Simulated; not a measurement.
# Amorphous 69CaO–31Al₂O₃ (mol %) before and after relaxation

Amorphous 69CaO–31Al₂O₃ (mol %) at 3.23 g/cm³. The cell comes from a melt at 4000 K, run with the pair potential of Pedone and co-workers (2006) and cooled to 300 K at 30 K/ps. After that cell and atoms were relaxed with PBEsol. The plots compare the cell that the potential left with the relaxed one, as smoothed shares.

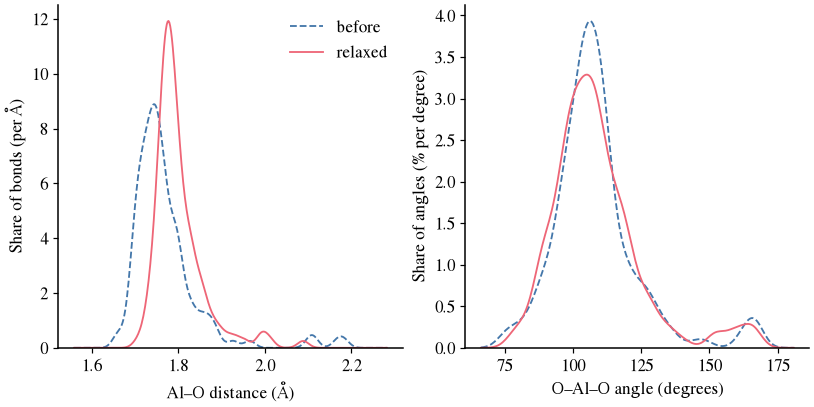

The mean Al–O bond goes from 1.772 to 1.802 Å, and its spread from 0.085 to 0.058 Å. The O–Al–O angles average 108.5° before and 108.7° after, with standard deviations of 16.0° and 16.5°. The relaxation frees 42 meV per atom. Two of the 30 Al atoms end with another number of O neighbours.

Values given without a source come from calculations.

Run times and hardware (PBEsol, Ca11Al10O26, 141 atoms, k-mesh 1×1×1, cutoff 420 eV), all on 4 threads of Arm Neoverse V1, shared host:

| run | wall time |
| --- | --- |
| SCF | 28 s |
| cell relaxation | 13 min |
